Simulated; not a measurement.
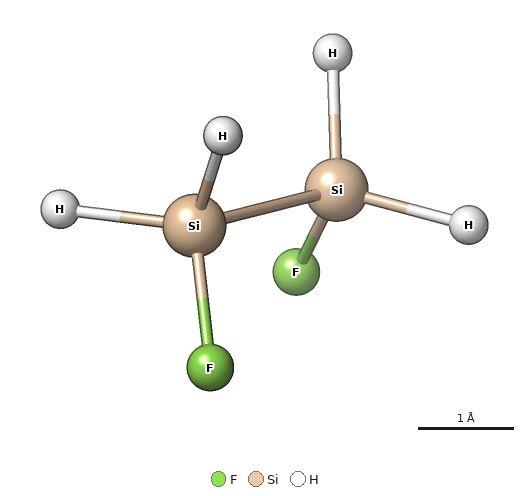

**Figure 1.** The input geometry (ball-and-stick view, seen at a tilt).

Run report: Si₂H₄F₂, single-point calculation

- system: Si₂H₄F₂
- method: HSE06/6-31G*, RKS

The geometry comes from this level: PBE0-D4/def2-TZVP.

Input:
```yaml
crystal:
  periodic: [false, false, false]
  atoms:
    - {symbol: F, position_ang: [-1.934800, 1.205800, -0.274500]}
    - {symbol: Si, position_ang: [-0.357800, 1.128100, 0.012400]}
    - {symbol: Si, position_ang: [0.358600, -1.109600, 0.044100]}
    - {symbol: F, position_ang: [0.281000, -1.742000, -1.428800]}
    - {symbol: H, position_ang: [0.340100, 1.914200, -1.037000]}
    - {symbol: H, position_ang: [-0.099800, 1.743700, 1.341600]}
    - {symbol: H, position_ang: [1.774800, -1.164000, 0.495400]}
    - {symbol: H, position_ang: [-0.477100, -1.941900, 0.946800]}
basis:
  gaussian:
    orbitals: 6-31G_st_-spherical.json
total_charge: 0
hamiltonian:
  xc: {name: HSE06}
accuracy: high
output:
  orbitals: {seedname: orbitals}
```

Machine: 1 thread of Arm Neoverse V2, 24 GiB of memory available, shared host.

Run as:
```bash
dft run molecule.yaml --threads 1 --pin off --max-ram 2610MiB --events-out events.jsonl --progress --plain --runs-dir runs
```

Output:
```
Functional definition: HSE06
  name "HSE06"
  parameter a = 0.25
  parameter omega = 0.11/bohr
  exchange = pbe_x - a*pbe_x_sr(omega) + a*exact_x_sr(omega)
  correlation = pbe_c
1574 factors; integrals over basis functions are off by at most 4.2e-9 eV
101 factors; integrals over basis functions are off by at most 1.1e-9 eV
mean field evaluation 1: about -21240.8559 eV, gradient 3.7e1 eV
mean field evaluation 2: about -21237.8430 eV, gradient 5.8e1 eV
mean field evaluation 4: about -21242.8356 eV, gradient 4.8e-1 eV
mean field evaluation 8: about -21243.0452 eV, gradient 5.0e-2 eV
mean field evaluation 16: about -21243.0452 eV, gradient 9.0e-7 eV
mean field -21243.04522316 eV, -780.6675128977 hartree, gradient 6.2e-8 eV, S^2 0.000000; 0 other end points of the search recorded, 0 dependent functions left out
reference -21243.04522721 eV, -780.6675130466 hartree; 25, 25 occupied and 47, 47 virtual orbitals, 1574 factors
Total energy: -21243.04522721 eV, -780.6675130466 hartree
```

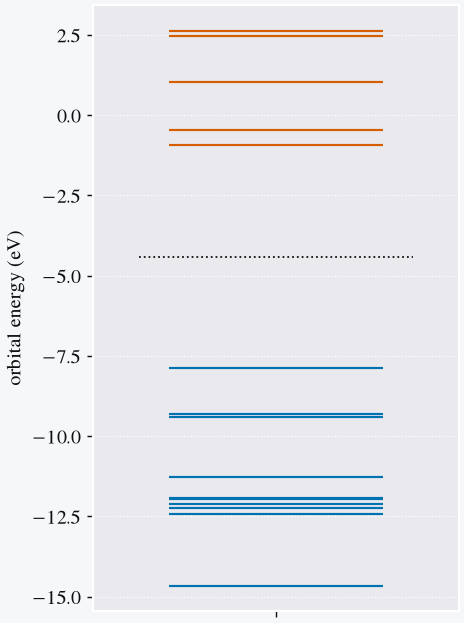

**Figure 2.** Orbital energies near the frontier; the dotted line parts filled from empty levels, and levels within 0.02 eV of each other stand side by side. Highest filled −7.87 eV, lowest empty −0.94 eV, 6.93 eV apart.

Results in brief:

| quantity | value |
| --- | --- |
| outcome | converged |
| total energy | −780.667513 hartree |
| basis functions | 72 |
| SCF solution under orbital rotations | stable |
| HOMO | −7.87 eV |
| LUMO | −0.94 eV |
| wall time | 6.9 s |
| peak memory | 0.23 GiB |
